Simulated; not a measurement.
# WS2 (tungsten disulfide, one layer): relaxing the atoms and phonons

The task, for WS2 (tungsten disulfide, one layer): 8 runs in a chain (relaxing the atoms and phonons).

Method: DFT PBE, scalar-relativistic, plane waves, PAW.

## Step 1: The system as given

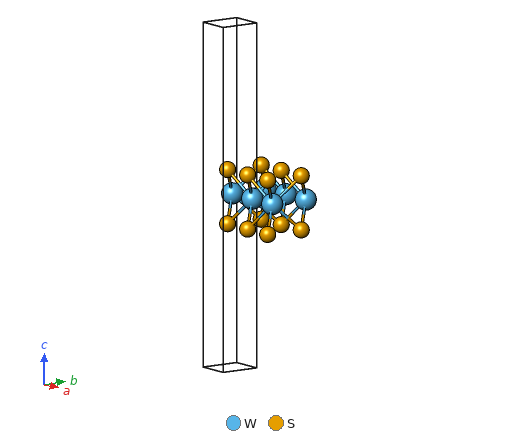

The starting structure, seen slightly off an axis (tungsten blue, sulfur amber). 3×2×1 cells are drawn.

Structure file:

```xyz
3
Lattice="3.1215 0.0000 0.0000 -1.5607 2.7033 0.0000 0.0000 0.0000 20.0000" Properties=species:S:1:pos:R:3 pbc="T T T"
W     0.0000    1.8022   10.0000
S     1.5607    0.9011   11.5710
S     1.5607    0.9011    8.4290
```

## Step 2: Relaxing the atoms: WS2 (tungsten disulfide, one layer), no spin

input.yaml reads:

```yaml
crystal:
  lattice:
    - [3.12147, 0.0, 0.0]
    - [-1.560735, 2.703272317, 0.0]
    - [0.0, 0.0, 20.0]
  atoms:
    - { symbol: W, position: [0.333333333, 0.666666667, 0.5] }
    - { symbol: S, position: [0.666666667, 0.333333333, 0.57855] }
    - { symbol: S, position: [0.666666667, 0.333333333, 0.42145] }
scf:
  occupations: { method: fixed }
output:
  forces: true
  stress: true
  eigenvalues: true
  write_density: true
  write_potential: true
  elf: true
  volumetric_format: npy
hamiltonian:
  xc: pbe
kpoints:
  mp_grid: { grid: [15, 15, 1] }
basis:
  ecutwfc: 520
relax:
  f_tol: 0.001
  max_steps: 60
```

Started as:

```bash
> dft run input.yaml --threads 4 --pin off --max-ram 9216MiB --backend cpu --events-out ev --progress --plain --runs-dir out
```

Output, cut to the lines that bear on the results:

```text
Warning: output.stress: scf.convergence.dr2_threshold = 1e-9 eV (the default of a walk held to its f_tol) is looser than the 3e-10 eV advised for a printed stress (1e-10 eV for each atom of the cell: 3). What an SCF threshold leaves in a stress goes as its square root, and in the free [...]
Warning: RAYON_NUM_THREADS=4 ignored (pool sized by the plan → 4); use --threads N
[...]
Pseudopotentials: kind: paw
Pseudopotential: W, paw, valence charge 14, recommended cutoff 420 eV (normal), W.paw
Pseudopotential: S, paw, valence charge 6, recommended cutoff 420 eV (normal), S.paw
Functional definition: PBE
[...]
Crystal: 3 atoms, lattice volume = 168.764 Å³
Basis set: ecut = 520 eV, 4509 PW (Γ), exchange–correlation on 48×48×300 points (8 copies of the dense FFT grid, shifted against one another)
[...]
  atom   3  S     -0.00000000    -0.00000000    -0.00000098
[...]
--- Stress (GPa, compression-positive) ---
        1.983925       0.000000       0.000000
        0.000000       1.983925       0.000000
        0.000000       0.000000      -0.000006
  P = ⅓ Tr σ = 1.3226 GPa (13.226 kbar)
--- Band table (eV; the first three rows and the last of 27) ---
  k-point 0: bands = ["-74.2543", "-38.5745", "-38.3506", "-38.3506", "-15.2870", "-13.6881", "-6.9084", "-3.0615", "-3.0615", "-2.7153", "-1.7934", "-1.7934", "-0.6744", "2.6734", "2.6734", "2.7469", "2.7469"]
[...]
--- Relaxed structure (5 steps of the walk, 5 accepted, 0 SCFs on fresh bases) ---
  F+E_penalty+E_count = -12191.39548596 eV   max|allowed force component| = 9.782e-7 eV/Å
  atoms:
    - { symbol: W, position: [0.3333333333333333, 0.6666666666666666, 0.49999999999999994] }
    - { symbol: S, position: [0.6666666666666665, 0.33333333333333337, 0.5797502872159375] }
    - { symbol: S, position: [0.6666666666666665, 0.33333333333333337, 0.4202497127840624] }
```

Wall time 21 s (4 threads of Intel Xeon Platinum 8375C at 2.90GHz (Ice Lake), shared host); peak memory 0.6 GiB.

The steps of the relaxation:

```
step  energy from step 1 (eV/cell)  largest force component (eV/Å)
   1                        0.0000                          0.4912
   2                       -0.0094                          0.2089
   3                       -0.0117                          0.0014
   4                       -0.0117                          0.0014
   5                       -0.0117                          0.0000
```

Step 1 is the start.

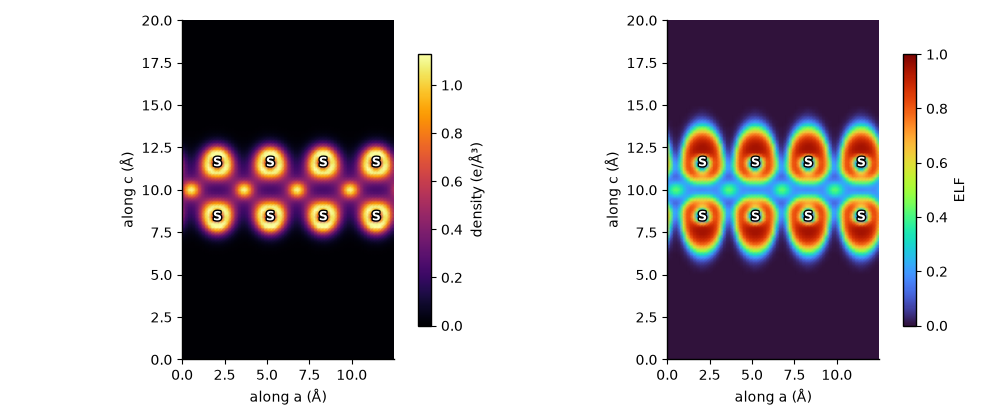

Density (left) and ELF (right) in a lattice plane of the grid's cell (edges 3.12 and 20.00 Å, at 0.333 of the third edge), which holds S. Only atoms in the plane are labelled. Both are smooth fields of the valence electrons: close to the nuclei they are not physical.

The highest ELF values outside the cores: 0.95 beside S, off the lines to its neighbours, 0.8 Å from S; 0.86 in the shell around S, 0.8 Å from S; 0.56 between the atoms, 1.8 Å from W.

## Step 3: Phonons

It takes the final geometry of step 2.

input.yaml reads:

```yaml
crystal:
  lattice:
    - [3.1214699999, 0.0, 0.0]
    - [-1.560735, 2.7032723171, 0.0]
    - [0.0, 0.0, 20.0]
  atoms:
    - { symbol: W, position: [0.3333333333, 0.6666666667, 0.5] }
    - { symbol: S, position: [0.6666666667, 0.3333333333, 0.5797502872] }
    - { symbol: S, position: [0.6666666667, 0.3333333333, 0.4202497128] }
scf:
  occupations: { method: fixed }
output:
  eigenvalues: true
hamiltonian:
  xc: pbe
kpoints:
  mp_grid: { grid: [15, 15, 1] }
basis:
  ecutwfc: 520
phonons:
  method: fd
  supercell: [1, 1, 1]
  amplitude: 0.012
  eigenvectors: true
```

Started as:

```bash
> dft run input.yaml --threads 4 --pin off --max-ram 9216MiB --backend cpu --events-out ev --progress --plain --runs-dir out
```

Output, cut to the lines that bear on the results:

```text
Warning: RAYON_NUM_THREADS=4 ignored (pool sized by the plan → 4); use --threads N
[...]
[... 4 set-up lines as earlier in the session ...]
[...]
Crystal: 3 atoms, lattice volume = 168.764 Å³
[...]
  ASR residual: 1.291e-3 → 0.000e0 eV/Å²; symmetrization residual: 3.983e-4 eV/Å²
  largest component of a force at the reference: 1.5e-6 eV/Å
  ASR residual per site (eV/Å²): 1.29e-3 4.04e-4 4.04e-4
  Γ frequencies (cm⁻¹): 0.00 0.00 0.00 291.45 291.45 352.01 352.01 410.10 435.35
  density of states and harmonic sums: on the 23×23×1 q-mesh, interpolated from the force constants of a 1×1×1 supercell (no non-analytic term)
  largest difference from the sums on the solved wave vectors: F 4.44e-1 eV, S 7.02e-4 and C_V 2.58e-4 eV/K
[...]
```

Run time: 34 s. Hardware: 4 threads of Intel Xeon Platinum 8375C at 2.90GHz (Ice Lake), shared host; peak memory 0.84 GiB.

The optical modes at Γ, the three translations left out (i: imaginary):

```
cm⁻¹    THz  modes
 291   8.74      2
 352  10.55      2
 410  12.29      1
 435  13.05      1
```

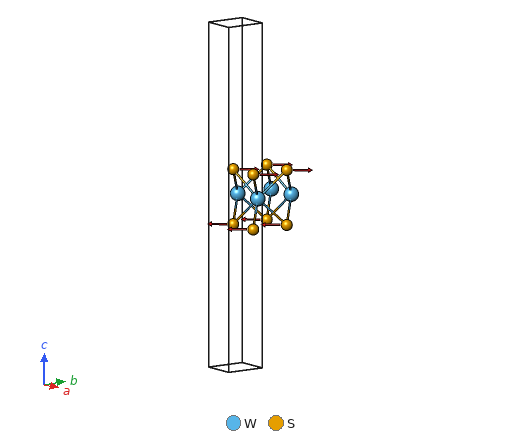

Displacements in the lowest optical mode (291 cm⁻¹), as red arrows in proportion to each atom's move. It is one member of a degenerate level, so its direction within the level is arbitrary.

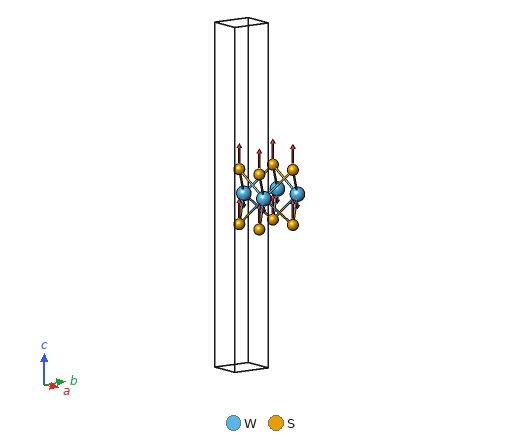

Displacements in the highest mode (435 cm⁻¹), as red arrows in proportion to each atom's move.

## Step 4: Relaxing the atoms

input.yaml reads:

```yaml
crystal:
  lattice:
    - [3.153, 0.0, 0.0]
    - [-1.5765, 2.730578098, 0.0]
    - [0.0, 0.0, 20.0]
  atoms:
    - { symbol: W, position: [0.333333333, 0.666666667, 0.5] }
    - { symbol: S, position: [0.666666667, 0.333333333, 0.57855] }
    - { symbol: S, position: [0.666666667, 0.333333333, 0.42145] }
scf:
  occupations: { method: fixed }
output:
  forces: true
  stress: true
  eigenvalues: true
hamiltonian:
  xc: pbe
kpoints:
  mp_grid: { grid: [15, 15, 1] }
basis:
  ecutwfc: 520
relax:
  f_tol: 0.001
  max_steps: 60
```

Started as:

```bash
> dft run input.yaml --threads 4 --pin off --max-ram 9216MiB --backend cpu --events-out ev --progress --plain --runs-dir out
```

Output, cut to the lines that bear on the results:

```text
Warning: output.stress: scf.convergence.dr2_threshold = 1e-9 eV (the default of a walk held to its f_tol) is looser than the 3e-10 eV advised for a printed stress (1e-10 eV for each atom of the cell: 3). What an SCF threshold leaves in a stress goes as its square root, and in the free [...]
Warning: RAYON_NUM_THREADS=4 ignored (pool sized by the plan → 4); use --threads N
[...]
[... 4 set-up lines as earlier in the session ...]
[...]
--- Band table (eV; the first three rows and the last of 27) ---
  k-point 0: bands = ["-74.4207", "-38.7168", "-38.5306", "-38.5306", "-15.3206", "-13.7095", "-6.9252", "-3.2617", "-3.2617", "-2.7223", "-2.0170", "-2.0170", "-0.6689", "2.4625", "2.4625", "2.5730", "2.5730"]
[...]
--- Relaxed structure (4 steps of the walk, 4 accepted, 0 SCFs on fresh bases) ---
  F+E_penalty+E_count = -12191.42715639 eV   max|allowed force component| = 5.457e-4 eV/Å
  atoms:
    - { symbol: W, position: [0.33333333333333326, 0.6666666666666665, 0.4999999999999999] }
    - { symbol: S, position: [0.6666666666666666, 0.3333333333333333, 0.5791703008759712] }
    - { symbol: S, position: [0.6666666666666666, 0.3333333333333333, 0.4208296991240285] }
```

Run time: 17 s. Hardware: 4 threads of Intel Xeon Platinum 8375C at 2.90GHz (Ice Lake), shared host; peak memory 0.59 GiB.

The steps of the relaxation:

| step | energy from step 1 (eV/cell) | largest force component (eV/Å) |
| --- | --- | --- |
| 1 | 0.0000 | 0.2486 |
| 2 | -0.0023 | 0.1222 |
| 3 | -0.0031 | 0.0006 |
| 4 | -0.0031 | 0.0005 |

Step 1 is the start.

## Step 5: Phonons

It takes the final geometry of step 4.

input.yaml reads:

```yaml
crystal:
  lattice:
    - [3.1529999999, 0.0, 0.0]
    - [-1.5765, 2.7305780981, 0.0]
    - [0.0, 0.0, 20.0]
  atoms:
    - { symbol: W, position: [0.3333333333, 0.6666666667, 0.5] }
    - { symbol: S, position: [0.6666666667, 0.3333333333, 0.5791703009] }
    - { symbol: S, position: [0.6666666667, 0.3333333333, 0.4208296991] }
scf:
  occupations: { method: fixed }
output:
  eigenvalues: true
hamiltonian:
  xc: pbe
kpoints:
  mp_grid: { grid: [15, 15, 1] }
basis:
  ecutwfc: 520
phonons:
  method: fd
  supercell: [1, 1, 1]
  amplitude: 0.012
  eigenvectors: true
```

Started as:

```bash
> dft run input.yaml --threads 4 --pin off --max-ram 9216MiB --backend cpu --events-out ev --progress --plain --runs-dir out
```

Output, cut to the lines that bear on the results:

```text
Warning: RAYON_NUM_THREADS=4 ignored (pool sized by the plan → 4); use --threads N
[...]
[... 4 set-up lines as earlier in the session ...]
[...]
Crystal: 3 atoms, lattice volume = 172.190 Å³
[...]
  ASR residual: 1.227e-3 → 0.000e0 eV/Å²; symmetrization residual: 3.743e-4 eV/Å²
  largest component of a force at the reference: 5.5e-4 eV/Å
  ASR residual per site (eV/Å²): 1.23e-3 4.22e-4 4.22e-4
  Γ frequencies (cm⁻¹): 0.00 0.00 0.00 289.37 289.37 348.67 348.67 408.47 430.98
  density of states and harmonic sums: on the 22×22×1 q-mesh, interpolated from the force constants of a 1×1×1 supercell (no non-analytic term)
  largest difference from the sums on the solved wave vectors: F 4.46e-1 eV, S 7.04e-4 and C_V 2.58e-4 eV/K
[...]
```

It took 33 s on 4 threads of Intel Xeon Platinum 8375C at 2.90GHz (Ice Lake), shared host; peak memory 0.85 GiB.

The optical modes at Γ, the three translations left out (i: imaginary):

```
cm⁻¹    THz  modes
 289   8.68      2
 349  10.45      2
 408  12.25      1
 431  12.92      1
```

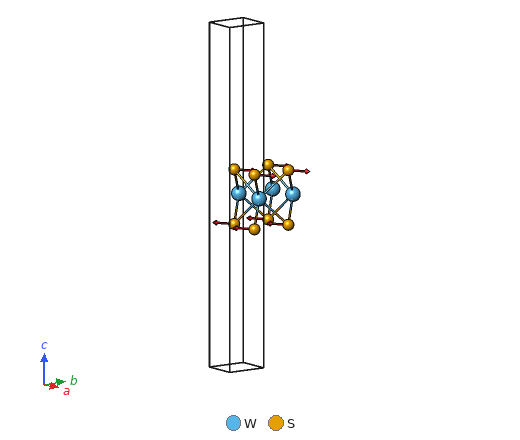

Displacements in the lowest optical mode (289 cm⁻¹), as red arrows in proportion to each atom's move. It is one member of a degenerate level, so its direction within the level is arbitrary.

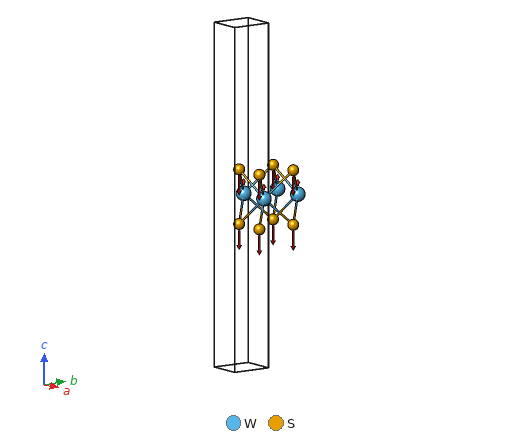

Displacements in the highest mode (431 cm⁻¹), as red arrows in proportion to each atom's move.

## Step 6: Relaxing the atoms

input.yaml reads:

```yaml
crystal:
  lattice:
    - [3.18453, 0.0, 0.0]
    - [-1.592265, 2.757883879, 0.0]
    - [0.0, 0.0, 20.0]
  atoms:
    - { symbol: W, position: [0.333333333, 0.666666667, 0.5] }
    - { symbol: S, position: [0.666666667, 0.333333333, 0.57855] }
    - { symbol: S, position: [0.666666667, 0.333333333, 0.42145] }
scf:
  occupations: { method: fixed }
output:
  forces: true
  stress: true
  eigenvalues: true
hamiltonian:
  xc: pbe
kpoints:
  mp_grid: { grid: [15, 15, 1] }
basis:
  ecutwfc: 520
relax:
  f_tol: 0.001
  max_steps: 60
```

Started as:

```bash
> dft run input.yaml --threads 4 --pin off --max-ram 9216MiB --backend cpu --events-out ev --progress --plain --runs-dir out
```

Output, cut to the lines that bear on the results:

```text
Warning: output.stress: scf.convergence.dr2_threshold = 1e-9 eV (the default of a walk held to its f_tol) is looser than the 3e-10 eV advised for a printed stress (1e-10 eV for each atom of the cell: 3). What an SCF threshold leaves in a stress goes as its square root, and in the free [...]
Warning: RAYON_NUM_THREADS=4 ignored (pool sized by the plan → 4); use --threads N
[...]
[... 4 set-up lines as earlier in the session ...]
[...]
--- Band table (eV; the first three rows and the last of 27) ---
  k-point 0: bands = ["-74.5832", "-38.8562", "-38.7050", "-38.7050", "-15.3545", "-13.7320", "-6.9405", "-3.4544", "-3.4544", "-2.7283", "-2.2284", "-2.2284", "-0.6692", "2.2597", "2.2597", "2.4055", "2.4055"]
[...]
--- Relaxed structure (4 steps of the walk, 4 accepted, 0 SCFs on fresh bases) ---
  F+E_penalty+E_count = -12191.43857526 eV   max|allowed force component| = 1.003e-6 eV/Å
  atoms:
    - { symbol: W, position: [0.33333333333333337, 0.6666666666666667, 0.5] }
    - { symbol: S, position: [0.6666666666666666, 0.3333333333333334, 0.5786075485074453] }
    - { symbol: S, position: [0.6666666666666666, 0.3333333333333334, 0.4213924514925547] }
```

Wall time 16 s (4 threads of Intel Xeon Platinum 8375C at 2.90GHz (Ice Lake), shared host); peak memory 0.6 GiB.

Relaxation path:

| step | energy from step 1 (eV/cell) | largest force component (eV/Å) |
| --- | --- | --- |
| 1 | 0.0000 | 0.0225 |
| 2 | 0.0000 | 0.0128 |
| 3 | 0.0000 | 0.0000 |
| 4 | 0.0000 | 0.0000 |

Step 1 is the start.

## Step 7: Phonons

It takes the final geometry of step 6.

input.yaml reads:

```yaml
crystal:
  lattice:
    - [3.1845299999, 0.0, 0.0]
    - [-1.592265, 2.7578838791, 0.0]
    - [0.0, 0.0, 20.0]
  atoms:
    - { symbol: W, position: [0.3333333333, 0.6666666667, 0.5] }
    - { symbol: S, position: [0.6666666667, 0.3333333333, 0.5786075485] }
    - { symbol: S, position: [0.6666666667, 0.3333333333, 0.4213924515] }
scf:
  occupations: { method: fixed }
output:
  eigenvalues: true
hamiltonian:
  xc: pbe
kpoints:
  mp_grid: { grid: [15, 15, 1] }
basis:
  ecutwfc: 520
phonons:
  method: fd
  supercell: [1, 1, 1]
  amplitude: 0.012
  eigenvectors: true
```

Started as:

```bash
> dft run input.yaml --threads 4 --pin off --max-ram 9216MiB --backend cpu --events-out ev --progress --plain --runs-dir out
```

Output, cut to the lines that bear on the results:

```text
Warning: RAYON_NUM_THREADS=4 ignored (pool sized by the plan → 4); use --threads N
[...]
[... 4 set-up lines as earlier in the session ...]
[...]
Crystal: 3 atoms, lattice volume = 175.651 Å³
[...]
  ASR residual: 1.189e-3 → 0.000e0 eV/Å²; symmetrization residual: 3.685e-4 eV/Å²
  largest component of a force at the reference: 4.3e-6 eV/Å
  ASR residual per site (eV/Å²): 1.19e-3 4.22e-4 4.22e-4
  Γ frequencies (cm⁻¹): 0.00 0.00 0.00 286.90 286.90 344.80 344.80 406.84 426.27
  density of states and harmonic sums: on the 22×22×1 q-mesh, interpolated from the force constants of a 1×1×1 supercell (no non-analytic term)
  largest difference from the sums on the solved wave vectors: F 4.49e-1 eV, S 7.07e-4 and C_V 2.58e-4 eV/K
[...]
```

Run time: 31 s. Hardware: 4 threads of Intel Xeon Platinum 8375C at 2.90GHz (Ice Lake), shared host; peak memory 0.86 GiB.

The optical modes at Γ, the three translations left out (i: imaginary):

```
cm⁻¹    THz  modes
 287   8.60      2
 345  10.34      2
 407  12.20      1
 426  12.78      1
```

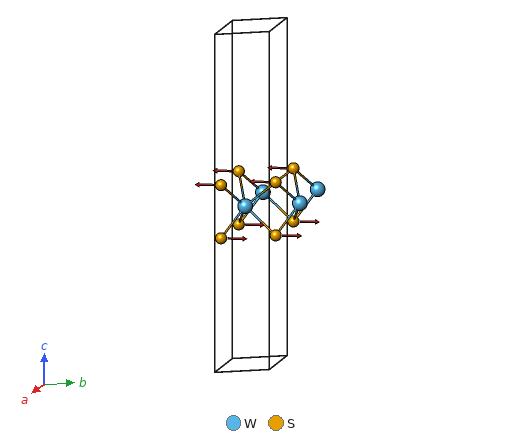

Displacements in the lowest optical mode (287 cm⁻¹), as red arrows in proportion to each atom's move. It is one member of a degenerate level, so its direction within the level is arbitrary.

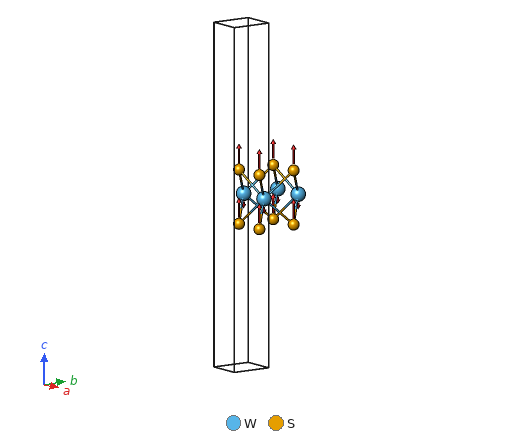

Displacements in the highest mode (426 cm⁻¹), as red arrows in proportion to each atom's move.

(Continued in part 2 of 2.)
